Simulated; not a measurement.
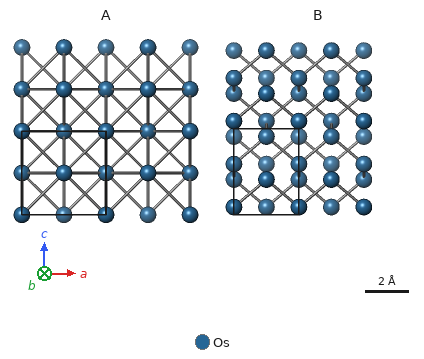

Two geometries of crystalline Os (built on the black phosphorus_64 type) (coarse preliminary run), drawn at one scale. One is the start of a relaxation, the other its converged end. The picture is a ball-and-stick view of the conventional cell (2 times the calculation's cell), repeated 2 × 1 × 2 with one cell outlined, seen along the b axis. Lengths and directions refer to the drawn axes.

The calculation used DFT r2SCAN, scalar-relativistic, plane waves, PAW. Set-up: plane-wave cutoff 500 eV; k-point mesh 6 × 6 × 4; occupations gaussian; smearing width 0.1 eV; no spin polarisation; cell and atoms relaxed; force threshold 0.04 eV/Å; at most 70 steps.

### Which geometry has the lower energy?

Structure A is the relaxed one. Case: black phosphorus type (Cmce, No. 64). The largest moves relative to the cell, 0.56 Å, are those of Os atoms. The volume changes by +7.5 %, with a 3.042 → 3.936 Å (+29.4 %), b 9.651 → 8.244 Å (−14.6 %), c 4.026 → 3.917 Å (−2.7 %). Among the contacts that change: Os–Os 3.558 → 2.550 Å, Os–Os 3.383 → 2.557 Å, Os–Os 1.993 → 2.776 Å, Os–Os 2.026 → 2.490 Å. New bonds form: Os–Os (3.38 → 2.56 Å), Os–Os (3.56 → 2.55 Å). Bond angles that change, for instance: Os–Os–Os 103.4° → 90.0°, Os–Os–Os 99.5° → 90.3°. The space group (tolerance 0.01 Å) goes from Cmce (No. 64) to Fmmm (No. 69). After 12 accepted moves (14 points after the start) the energy has fallen by 4923 meV per atom. The largest force component goes from 18 to 0.00061 eV/Å. Pressure: 203.10 GPa at the start and 0.00 GPa at the end. At 2 points the geometry stayed and the basis and grid were re-selected for the new cell (energy shift of 10.7 meV per atom at most each time). The run took about 3 core-minutes on a shared host.

Limits of the set-up: the k-point mesh is coarse for a cell with partly filled bands.
